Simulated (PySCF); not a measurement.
**C4H11PSSi: density, localisation and related maps**

Input file:

```
{"job": {"kind": "nmr", "xc": "PBE0", "basis": "pcSseg-1"}, "charge": 0, "multiplicity": 1}
C      3.065326     0.241232    -0.346003
S      1.659315    -0.912168    -0.339206
Si     0.030737     0.441422    -0.746131
P      0.442136     2.422191     0.240649
C     -1.559449    -0.257739    -0.024623
C     -2.234075    -1.422700    -0.696131
C     -1.581041    -1.612248     0.627669
H      2.837566     1.095399     0.288285
H      3.917539    -0.299542     0.051445
H      3.269754     0.562838    -1.362745
H     -0.067999     0.545573    -2.212914
H     -0.757037     2.964120    -0.175205
H      1.123345     2.947728    -0.840975
H     -2.225305     0.480552     0.407834
H     -1.756986    -1.853109    -1.562842
H     -3.312898    -1.424794    -0.747951
H     -0.656187    -2.167571     0.662607
H     -2.203502    -1.744866     1.499820
```

Command:

```sh
OMP_NUM_THREADS=1 python probes_run.py task.json out
```

Geometry: GFN2-xTB.

Theory: PySCF, PBE0/pcSseg-1, SCF density, gas phase, non-relativistic.

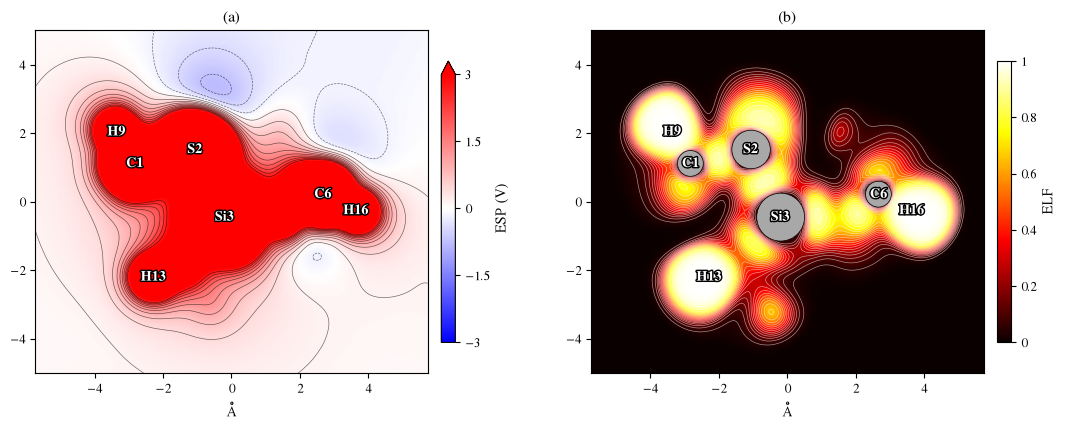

Figure 1. (a) molecular electrostatic potential; (b) electron localisation function on the plane of atoms C1, S2 and Si3. Grey discs cover the atomic cores in the ELF map.

What does the map show?

- Atoms in the plane: C, S, Si and H.
- C–S (1.82 Å): the ELF peaks at about 0.90 between the atoms, as expected for a shared electron pair.
- Si–S (2.16 Å): the ELF peaks at about 0.95 between the atoms, as expected for a shared electron pair.
- C–H (1.08 Å): the ELF climbs to about 1 towards the hydrogen, as it does in any bond to H (an ordinary covalent bond to hydrogen).
- The ELF also peaks beside S2, away from the bonds: lone-pair regions.
- In this plane, outside the dense part of the molecule, the potential is most negative (−0.8 V) near S2.

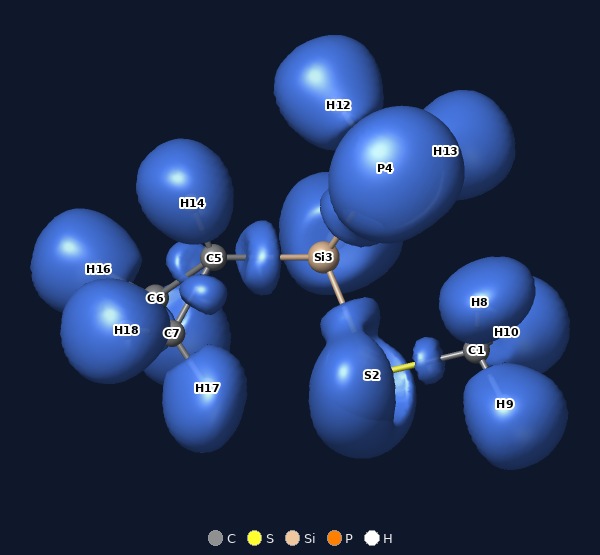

Figure 2. Isosurface of the electron localisation function at 0.8 (blue), seen across its widest extent. Core shells and regions of very low density are left out.

Where are the electrons localised?

At this value the surface marks out three regions between bonded C–C atoms (shared pairs), one region between bonded C–S atoms (shared pairs), one region between bonded C–Si atoms (shared pairs), eleven regions around hydrogen nuclei, one region on P in which the atom's valence shell and bonds are merged and one region on S in which the atom's valence shell and bonds are merged. Along the contacts the grid gives the following. C–C (1.49 Å): the ELF peaks at about 0.90 between the atoms, as expected for a shared electron pair.

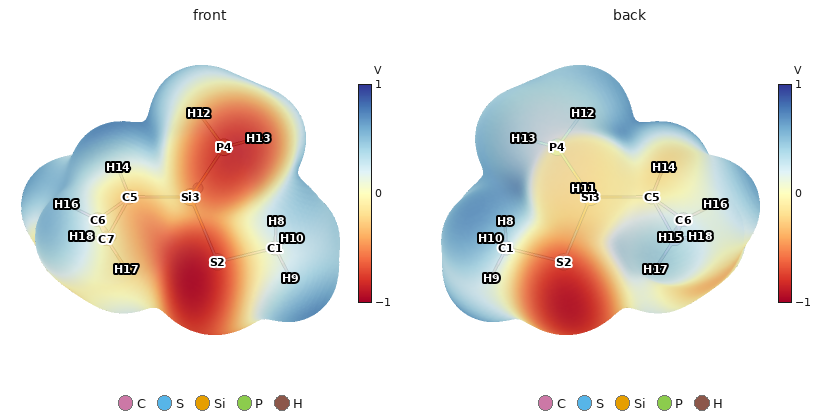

Figure 3. The electrostatic potential painted on the density surface at 0.001 e/bohr³, seen from the front and from behind; red is negative and blue positive.

Which sites attract a positive test charge, and which a negative one?

A positive charge is drawn to the negative regions and a negative charge to the positive ones. The most negative region (about −1.0 V) lies over S2, the most positive (about +0.7 V) over the C, H and Si atoms.

The PBE0/pcSseg-1 NMR shielding run behind this (18 atoms in its input) took 33 s of wall time on one thread of Arm Neoverse V2, with a peak memory of 0.87 GiB. The host was shared with other jobs, which can slow a run.
